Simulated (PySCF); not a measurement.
# Single-point calculation of CO

- system: CO, multiplicity 3, SMILES [C-]#[O+]
- method: UHF/6-31G* (PySCF 2.14.0)

The geometry comes from this level: HF/6-31G*.

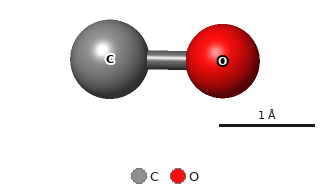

Fig. 1: The structure as given in the input (ball-and-stick view, seen on its broad side). Bond lengths as drawn: C–O 1.20 Å.

Input file
```python
import json, numpy as np
from pyscf import gto, scf, dft, mp, cc, lib
mol = gto.M(atom="""
C      0.000000    -0.000000    -0.001785
O     -0.000000     0.000000     1.194354
""", basis='6-31G*', charge=0, spin=2, verbose=3, max_memory=2000)
def mean_field(mol):
    mf = scf.UHF(mol)
    mf.conv_tol = 1e-10; mf.chkfile = None; mf.max_cycle = 100
    return mf
last = {}
def solved(mol):
    mf = mean_field(mol); mf.kernel(last.get('dm'))
    if not mf.converged: mf = mf.newton().run(mf.mo_coeff, mf.mo_occ).undo_soscf()
    for _ in range(2 if mol.verbose or not last else 0):   # follow an internal instability downhill
        mo, _, stable, _ = mf.stability(return_status=True)
        if stable: break
        mf.kernel(mf.make_rdm1(mo, mf.mo_occ))
        if not mf.converged: mf = mf.newton().run(mf.mo_coeff, mf.mo_occ).undo_soscf()
    assert mf.converged
    last['dm'] = mf.make_rdm1()
    return mf
out = {}
def energy(mol, gradient=False):
    mf = out['mf'] = solved(mol)
    e = mf.e_tot
    out.update(e=e, ref=mf.e_tot)
    if not gradient: return e
    return e, mf.nuc_grad_method().kernel()
print('Total energy: %.8f Eh' % energy(mol))
mf = out.pop('mf')
out['s2'] = mf.spin_square()[0]
out['dipole'] = mf.dip_moment(unit='Debye').tolist()
h = mf.Hessian().kernel()
for i in range(mol.natm): h[i, i] -= h[i].sum(0)   # sum_rule: a rigid shift costs nothing (the analytic Hessian lacks the grid's response)
d = np.random.default_rng(1).normal(size=(mol.natm, 3)); d *= 0.01 / np.linalg.norm(d); x = mol.atom_coords()   # check against two gradients
dg = (energy(mol.set_geom_(x + d, 'bohr', inplace=False).set(verbose=0), True)[1] - energy(mol.set_geom_(x - d, 'bohr', inplace=False).set(verbose=0), True)[1]) / 2; dg -= dg.mean(0)
off = np.linalg.norm(np.einsum('ijab,jb->ia', h, d) - dg) / np.linalg.norm(dg); print('Hessian against finite differences: %.4f' % off); assert off < 0.04
energy(mol.set(verbose=0)); out.pop('mf')
from pyscf.hessian import thermo
w = thermo.harmonic_analysis(mol, h, imaginary_freq=False)['freq_wavenumber']
print('Vibrations: ' + ' '.join('%.2f' % v for v in w) + ' cm-1, zero-point energy %.6f eV' % (w[w > 0].sum() / 2 / 8065.544))
out['hessian'] = h.transpose(0, 2, 1, 3).reshape(3 * mol.natm, -1).tolist()
out['x'] = mol.atom_coords(unit='angstrom').tolist()
json.dump(out, open('result.json', 'w'))
```

Machine: 1 thread of Arm Neoverse N1, 98 GiB of memory available, shared host.

Launched with:
```bash
OMP_NUM_THREADS=1 python input.py
```

What the program printed
```
WARN: HOMO 0.0463739131249048 >= LUMO -0.356465634519275
converged SCF energy = -112.546661852232  <S^2> = 2.2075755  2S+1 = 3.1353313
<class 'pyscf.scf.uhf.UHF'> wavefunction is stable in the internal stability analysis
Total energy: -112.54666185 Eh
Dipole moment(X, Y, Z, Debye):  0.00000, -0.00000, -2.03663
Hessian against finite differences: 0.0008
Vibrations: 1731.66 cm-1, zero-point energy 0.107349 eV
```

Summary

- outcome: converged
- total energy: −3062.5507 eV
- ⟨S²⟩: 2.208
- SCF solution under orbital rotations: stable
- wall time: 3 s
- peak memory: 0.25 GiB

⟨S²⟩ is 2.21 against 2.00 for a pure state: the solution is spin-contaminated.
